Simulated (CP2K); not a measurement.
# Core excitations of phosphorus pentafluoride

Where do the core excitations of phosphorus pentafluoride lie (F K edge), and which settings decide that?

Calculated with CP2K 2026.2; linear-response TDDFT with core-valence separation, all-electron GAPW.

### Step 1. Starting point

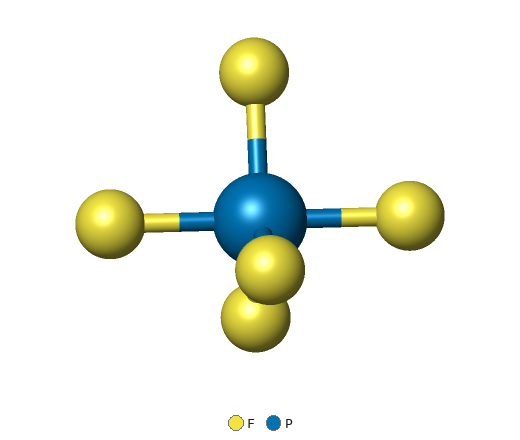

The starting structure, seen tilted (fluorine yellow, phosphorus blue).

Bond lengths: F1–P2 1.580 Å, P2–F3 1.580 Å, P2–F4 1.580 Å, P2–F5 1.580 Å, P2–F6 1.580 Å. Angles: F1–P2–F3 180.0°, F1–P2–F4 90.0°, F1–P2–F5 90.0°, F1–P2–F6 90.0°, F3–P2–F4 90.0°, F3–P2–F5 90.0°, F3–P2–F6 90.0°, F4–P2–F5 120.0°, F4–P2–F6 120.0°, F5–P2–F6 120.0°.

### Step 2. Geometry

The start structure is a rough guess, built from the bonding pattern.

Contents of run.inp:

```
&GLOBAL
  PROJECT mol
  RUN_TYPE GEO_OPT
  PRINT_LEVEL LOW
  PREFERRED_DIAG_LIBRARY SCALAPACK
&END GLOBAL
&MOTION
  &GEO_OPT
    OPTIMIZER BFGS
    MAX_ITER 60
    MAX_FORCE 6.0E-4
    MAX_DR 6.0E-3
    RMS_DR 3.0E-3
  &END GEO_OPT
&END MOTION
&FORCE_EVAL
  &DFT
    BASIS_SET_FILE_NAME BASIS_MOLOPT_UZH
    POTENTIAL_FILE_NAME POTENTIAL_UZH
    CHARGE 0
    &MGRID
      CUTOFF 320
      REL_CUTOFF 40
    &END MGRID
    &SCF
      EPS_SCF 1.0E-6
      MAX_SCF 60
    &END SCF
    &XC
      &XC_FUNCTIONAL PBE
      &END XC_FUNCTIONAL
    &END XC
  &END DFT
  &SUBSYS
    &CELL
      ABC 11 11 11
      PERIODIC XYZ
    &END CELL
    &TOPOLOGY
      &CENTER_COORDINATES
      &END CENTER_COORDINATES
    &END TOPOLOGY
    &COORD
      F     0.000000    0.000000    1.580000
      P     0.000000    0.000000    0.000000
      F     0.000000    0.000000   -1.580000
      F     1.580000    0.000000    0.000000
      F    -0.790000    1.368300    0.000000
      F    -0.790000   -1.368300    0.000000
    &END COORD
    &KIND F
      BASIS_SET TZV2P-MOLOPT-PBE-GTH-q7
      POTENTIAL GTH-PBE-q7
    &END KIND
    &KIND P
      BASIS_SET TZV2P-MOLOPT-PBE-GTH-q5
      POTENTIAL GTH-PBE-q5
    &END KIND
  &END SUBSYS
&END FORCE_EVAL
```

Started as:

```
$ OMP_NUM_THREADS=2 cp2k.psmp -i run.inp -o run.out
```

Numbers of over 12 decimals in the logs are rounded to 6 here.

Log:

```text
 [... set-up and first SCF ...]
    13 DIIS/Diag.  0.57E-06    0.6     0.00000020      -127.9751931669 -2.50E-11
  *** SCF run converged in    13 steps ***
  Electronic density on regular grids:        -39.9999894262        0.0000105738
  Core density on regular grids:               39.9999999989       -0.0000000011
  Total charge density on r-space grids:        0.0000105727
  Total charge density g-space grids:           0.0000105727
  Overlap energy of the core charge distribution:               3.09984e-08
[...]
Total charge density on r-space grids:        0.0000106778
  Total charge density g-space grids:           0.0000106778
  Overlap energy of the core charge distribution:               3.36874e-08
  Self energy of the core charge distribution:               -338.162425
  Core Hamiltonian energy:                                     94.633586
  Hartree energy:                                             140.766293
  Exchange-correlation energy:                                -25.213088
  Total energy:                                              -127.975634
 ENERGY| Total FORCE_EVAL ( QS ) energy [hartree]           -127.975634
```

Elapsed: 45 s, on 2 threads of Arm Neoverse V2, shared host; peak memory 0.75 GiB; 74 s of CPU time.

The optimisation converged. Bond lengths (Å): F1–P2 1.588, P2–F3 1.588, P2–F4 1.571, P2–F5 1.571, P2–F6 1.571.

### Step 3. F K edge, PBEh(45%), aug-cc-pVDZ

One atom of each bonding pattern is excited: F1 (bonded to P), counted 2 times and F4 (bonded to P), counted 3 times.

Contents of run.inp:

```
&GLOBAL
  PROJECT mol
  RUN_TYPE ENERGY
  PRINT_LEVEL LOW
  PREFERRED_DIAG_LIBRARY SCALAPACK
&END GLOBAL
&FORCE_EVAL
  &DFT
    BASIS_SET_FILE_NAME EMSL_BASIS_SETS
    POTENTIAL_FILE_NAME POTENTIAL
    AUTO_BASIS RI_XAS MEDIUM
    CHARGE 0
    &MGRID
      CUTOFF 300
      REL_CUTOFF 50
      NGRIDS 5
    &END MGRID
    &QS
      METHOD GAPW
    &END QS
    &POISSON
      PERIODIC NONE
      PSOLVER WAVELET
    &END POISSON
    &SCF
      SCF_GUESS ATOMIC
      EPS_SCF 1.0E-07
      MAX_SCF 60
    &END SCF
    &XC
      &XC_FUNCTIONAL
        &HYB_GGA_XC_PBEH
          _BETA 0.45
        &END HYB_GGA_XC_PBEH
      &END XC_FUNCTIONAL
      &HF
        FRACTION 0.45
        &MEMORY
          MAX_MEMORY 3000
        &END MEMORY
      &END HF
    &END XC
    &XAS_TDP
      &DONOR_STATES
        DEFINE_EXCITED BY_INDEX
        ATOM_LIST 1 4
        STATE_TYPES 1s 1s
        N_SEARCH 10
        LOCALIZE
      &END DONOR_STATES
      TAMM_DANCOFF T
      N_EXCITED 30
      GRID F 150 200
      &KERNEL
        RI_REGION 3
        &XC_FUNCTIONAL
          &HYB_GGA_XC_PBEH
            _BETA 0.45
          &END HYB_GGA_XC_PBEH
        &END XC_FUNCTIONAL
        &EXACT_EXCHANGE
          FRACTION 0.45
        &END EXACT_EXCHANGE
      &END KERNEL
    &END XAS_TDP
    &LOCALIZE
    &END LOCALIZE
  &END DFT
  &SUBSYS
    &CELL
      ABC 12 12 12
      PERIODIC NONE
    &END CELL
    &TOPOLOGY
      &CENTER_COORDINATES
      &END CENTER_COORDINATES
    &END TOPOLOGY
    &COORD
      F     0.009796   -0.000000    1.587762
      P    -0.000062    0.000000    0.000000
      F     0.009797    0.000000   -1.587762
      F     1.570495   -0.000000   -0.000000
      F    -0.795013    1.354903   -0.000000
      F    -0.795013   -1.354903   -0.000000
    &END COORD
    &KIND F
      BASIS_SET aug-cc-pVDZ
      POTENTIAL ALL
    &END KIND
    &KIND P
      BASIS_SET aug-cc-pVDZ
      POTENTIAL ALL
    &END KIND
  &END SUBSYS
&END FORCE_EVAL
```

Log:

```text
[banner, memory and clock lines left out]
 [... set-up lines ...]
 [... banner ...]
 TOTAL NUMBERS AND MAXIMUM NUMBERS
  Total number of            - Atomic kinds:                                   2
                             - Atoms:                                          6
                             - Shell sets:                                    48
                             - Shells:                                        56
                             - Primitive Cartesian functions:                109
                             - Cartesian basis functions:                    154
                             - Spherical basis functions:                    142
  Maximum angular momentum of the orbital basis functions:                     2
 SCF PARAMETERS         Density guess:                                    ATOMIC
                        max_scf:                                              60
                        max_scf_history:                                       0
                        max_diis:                                              4
                        eps_scf:                                        1.00E-07
                        eps_scf_history:                                0.00E+00
                        eps_diis:                                       1.00E-01
                        eps_eigval:                                     1.00E-05
                        level_shift [a.u.]:                             0.000000
                        Mixing method:                           DIRECT_P_MIXING
                        No outer SCF
 Extrapolation method: initial_guess
 Number of electrons:                                                         60
 Number of occupied orbitals:                                                 30
 Number of molecular orbitals:                                                30
 Number of orbital functions:                                                142
 Number of independent orbital functions:                                    142
 SCF WAVEFUNCTION OPTIMIZATION
  Step     Update method      Time    Convergence         Total energy    Change
     1 P_Mix/Diag. 0.40E+00    6.4     0.59462343      -841.2309203023 -8.41E+02
     2 P_Mix/Diag. 0.40E+00    1.5     0.34607587      -840.7284249657  5.02E-01
     3 P_Mix/Diag. 0.40E+00    1.5     0.21582080      -840.4757151116  2.53E-01
     4 P_Mix/Diag. 0.40E+00    1.5     0.13834153      -840.3465636907  1.29E-01
     5 P_Mix/Diag. 0.40E+00    1.5     0.08926232      -840.2776140293  6.89E-02
     6 DIIS/Diag.  0.32E-02    1.5     0.06509101      -840.2394312919  3.82E-02
     7 DIIS/Diag.  0.42E-03    1.4     0.00046120      -840.1869133917  5.25E-02
     8 DIIS/Diag.  0.21E-03    1.4     0.00021056      -840.1869138969 -5.05E-07
     9 DIIS/Diag.  0.18E-03    1.5     0.00015096      -840.1869139236 -2.68E-08
    10 DIIS/Diag.  0.19E-04    1.5     0.00001060      -840.1869139692 -4.55E-08
    11 DIIS/Diag.  0.89E-05    1.5     0.00000251      -840.1869139697 -5.48E-10
    12 DIIS/Diag.  0.10E-05    1.5     0.00000028      -840.1869139698 -5.42E-11
    13 DIIS/Diag.  0.24E-06    1.5     0.00000011      -840.1869139698 -1.71E-12
    14 DIIS/Diag.  0.21E-06    1.5     0.00000006      -840.1869139698 -7.96E-13
  *** SCF run converged in    14 steps ***
  Electronic density on regular grids:        -38.0518009736       21.9481990264
  Core density on regular grids:               60.0000000000        0.0000000000
  Hard and soft densities (Lebedev):         -112.8888725093      -90.9406816978
  Total Rho_soft + Rho1_hard - Rho1_soft      -59.9999917851
  Total charge density (r-space):               0.0000082149
  Total Rho_soft + Rho0_soft (g-space):         0.0000075776
  Overlap energy of the core charge distribution:               1.47599e-07
  Self energy of the core charge distribution:               -670.424688
  Core Hamiltonian energy:                                   -216.940426
  Hartree energy:                                              85.736098
  Exchange-correlation energy:                                -12.997003
  Hartree-Fock Exchange energy:                               -32.907219
  GAPW| Exc from hard and soft atomic rho1:                   -29.313825
  GAPW| local Eh = 1 center integrals:                         36.660151
  Total energy:                                              -840.186914
  !===========================================================================!
  !                              XAS TDP                                      !
  !    Starting TDDFPT driven X-rays absorption spectroscopy calculations     !
  !===========================================================================!
  # Create and initialize the XAS_TDP environment
 LOCALIZE| The spread relative to a set of orbitals is computed
 LOCALIZE| Orbitals to be localized: Those with index between          1 and       10
 LOCALIZE| Spread defined by the Berry phase operator
 LOCALIZE| Optimal unitary transformation generated by Jacobi algorithm
  XAS_TDP| Reference calculation: Restricted Closed-Shell Kohn-Sham
  XAS_TDP| Tamm-Dancoff Approximation (TDA): On
  XAS_TDP| Transition Dipole Representation: VELOCITY
  XAS_TDP| EPS_PGF_XAS: 1.0E-05 (= EPS_PGF_ORB)
  XAS_TDP| EPS_FILTER: 1.0E-10
  XAS_TDP| Radial Grid(s) Info: Kind,  na,  nr
                                   F, 150, 200
  XAS_TDP| RI Region's Radius:  3.00 Ang
  XAS_TDP| XC Kernel Functional(s) used for the kernel:
 [... set-up lines ...]
  XAS_TDP| Exact Exchange Kernel: Yes
  EXACT_EXCHANGE| Scale: 0.450
  EXACT_EXCHANGE| Potential : Coulomb
  EXACT_EXCHANGE| EPS_SCREENING: 1.0E-08
  XAS_TDP| Overlap matrix occupation:  1.00
  # Localizing core orbitals for better identification
    Spread Functional     sum_in -w_i ln(|z_in|^2)    sum_in w_i(1-|z_in|^2)
                          sum_in w_i(1-|z_in|^2)/n
    Initial Spread (Berry) :                36.3725136121       26.6662709039
                                             2.6666270904
    Localization by iterative Jacobi rotation
    Localization  for spin   1 converged in   1637 iterations
    Spread Functional     sum_in -w_i ln(|z_in|^2)    sum_in w_i(1-|z_in|^2)
                          sum_in w_i(1-|z_in|^2)/n
    Total Spread (Berry) :                   1.1744170100        1.1713890886
                                             0.1171389089
  # Diagonalize localized MOs wrt the KS matrix in the subspace of each excited
    atom for better donor state identification.
  # Assign the relevant subset of the   10  lowest energy MOs to excited atoms
                    Associated    Associated        Distance to   MO spread (Ang^2)
  Spin  MO index    atom index     atom kind    MO center (Ang)   -w_i ln(|z_ij|^2)
     1         4             4             F          7.558E-05           1.171E-02
     1         5             1             F          7.352E-05           1.170E-02
  # Integrating the xc kernel on the atomic grids ...
      Excited atom, natoms in RI_REGION:
                 1                    5
                 4                    6
  # Computing the RI 3-center Coulomb integrals ...
  # Computing the RI 3-center Exchange integrals for batch    1(/   1) of 2 atoms of kind: F
  # Start of calculations for donor state of type 1s for atom   1 of kind F
    The following localized MO(s) have been associated with the donor state(s)
    based on the overlap with the components of a minimal STO basis:
                                             Spin   MO index     overlap(sum)
                                                1          5          0.99848
    The next best overlap for spin 1 is 0.00000 for MO with index    1
    Mulliken population analysis retricted to the associated MO(s) yields:
                                                  Spin  MO index     charge
                                                     1         5      0.999
    Calculations done:
    First singlet XAS excitation energy (eV):                682.781735
  # Start of calculations for donor state of type 1s for atom   4 of kind F
    The following localized MO(s) have been associated with the donor state(s)
    based on the overlap with the components of a minimal STO basis:
                                             Spin   MO index     overlap(sum)
                                                1          4          0.99837
    The next best overlap for spin 1 is 0.00000 for MO with index    1
    Mulliken population analysis retricted to the associated MO(s) yields:
                                                  Spin  MO index     charge
                                                     1         4      0.999
    Calculations done:
    First singlet XAS excitation energy (eV):                683.035163
  !===========================================================================!
  !     End of TDDFPT driven X-rays absorption spectroscopy calculations      !
  !===========================================================================!
 ENERGY| Total FORCE_EVAL ( QS ) energy [hartree]           -840.186914
```

Wall time 34 s (2 threads); peak memory 1.4 GiB.

142 basis functions. The leading line of an atom is its first one with 35 % of the strongest within 2.5 eV of its lowest line over the strength cut. The first lines with a strength over 0.0015, states within 0.01 eV together:

```
                     atom  energy (eV)  states  strength, one atom
F1 (bonded to P), 2 alike       682.78       1              0.0199
                                685.56       1              0.0081
                                685.64       1              0.0078
                                685.71       1              0.0079
                                686.69       1              0.0019
                                689.12       2              0.0116
                                689.79       1              0.0070
F4 (bonded to P), 3 alike       683.03       1              0.0273
                                685.45       1              0.0199
                                686.55       1              0.0088
                                687.40       1              0.0036
                                689.84       1              0.0036
                                690.13       1              0.0060
                                691.25       1              0.0044
```

On this uncorrected scale the thresholds (GW2X ionisation energy less its shift, from the run below) lie at F1 686.9 and F4 687.9 eV; lines above them are discretised continuum.

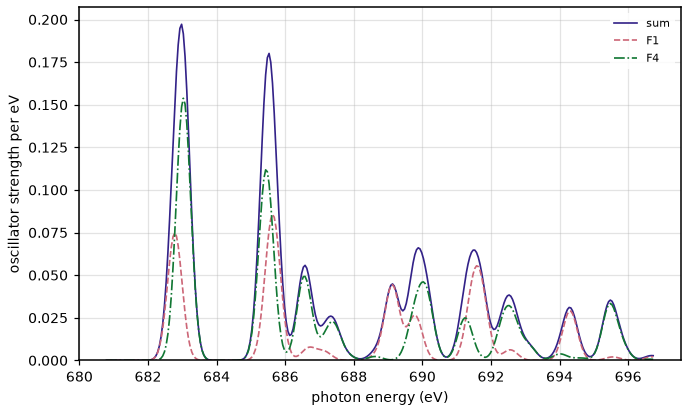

The F K spectrum of all atoms, Gaussian full width 0.5 eV.

### Step 4. GW2X correction, F K edge

Changed: GW2X switched on. The orbitals of the earlier run with this functional and basis are copied in, so most of the SCF is skipped.

run.inp, as its differences from that of step 3:

```diff
@@ -25,3 +25,3 @@
     &SCF
-      SCF_GUESS ATOMIC
+      SCF_GUESS RESTART
       EPS_SCF 1.0E-07
@@ -64,2 +64,4 @@
       &END KERNEL
+      &GW2X
+      &END GW2X
     &END XAS_TDP
```

Log:

```text
 [... SCF ...]
 Total energy:                                              -840.186914
 [...]
  # Start of calculations for donor state of type 1s for atom   1 of kind F
    The following localized MO(s) have been associated with the donor state(s)
    based on the overlap with the components of a minimal STO basis:
                                             Spin   MO index     overlap(sum)
                                                1          5          0.99848
    The next best overlap for spin 1 is 0.00000 for MO with index    1
    Mulliken population analysis retricted to the associated MO(s) yields:
                                                  Spin  MO index     charge
                                                     1         5      0.999
    - GW2X correction for donor MO with spin  1 and MO index    5:
                             iteration                convergence (eV)
                                     1                       19.646986
                                     2                        4.055562
                                     3                        0.068106
                                     4                        0.000017
      Final GW2X shift for this donor MO (eV):   6.524551
    Calculations done:
    First singlet XAS excitation energy (eV):                689.306292
    Ionization potentials for XPS (GW2X):                    693.397942
  # Start of calculations for donor state of type 1s for atom   4 of kind F
    The following localized MO(s) have been associated with the donor state(s)
    based on the overlap with the components of a minimal STO basis:
                                             Spin   MO index     overlap(sum)
                                                1          4          0.99837
    The next best overlap for spin 1 is 0.00000 for MO with index    1
    Mulliken population analysis retricted to the associated MO(s) yields:
                                                  Spin  MO index     charge
                                                     1         4      0.999
    - GW2X correction for donor MO with spin  1 and MO index    4:
                             iteration                convergence (eV)
                                     1                       19.597255
                                     2                        4.162752
                                     3                        0.073289
                                     4                        0.000020
      Final GW2X shift for this donor MO (eV):   6.462514
    Calculations done:
    First singlet XAS excitation energy (eV):                689.497674
    Ionization potentials for XPS (GW2X):                    694.331118
  !===========================================================================!
  !     End of TDDFPT driven X-rays absorption spectroscopy calculations      !
  !===========================================================================!
 ENERGY| Total FORCE_EVAL ( QS ) energy [hartree]           -838.096020
```

Elapsed: 16 s, on 2 threads; peak memory 1.4 GiB.

The closing ENERGY line (-838.096 Ha) differs from the SCF total energy (-840.187 Ha); it is printed after the GW2X step and isn't used here.

Against PBEh(45%) in aug-cc-pVDZ, the leading lines move by +6.53 eV (F1, to 689.31) and +6.47 eV (F4, to 689.50).

```
atom  GW2X shift (eV)  core ionisation energy (eV)  leading line (eV)  term value (eV)
  F1             6.52                       693.40             689.31             4.09
  F4             6.46                       694.33             689.50             4.83
```

(Part 1 of 2 ends here.)

[Banner, clock and machine lines of the logs are left out without a mark of their own.]

[Logs are printed without paths, hosts, clocks, repeated set-up lines and the standing remarks that a program may print on its own settings, such as how far it seeks lower states.]

[Hosts, paths, dates, database ids (printed as entryN), source tags and the programs' standing remarks are cut or masked in the printed files.]
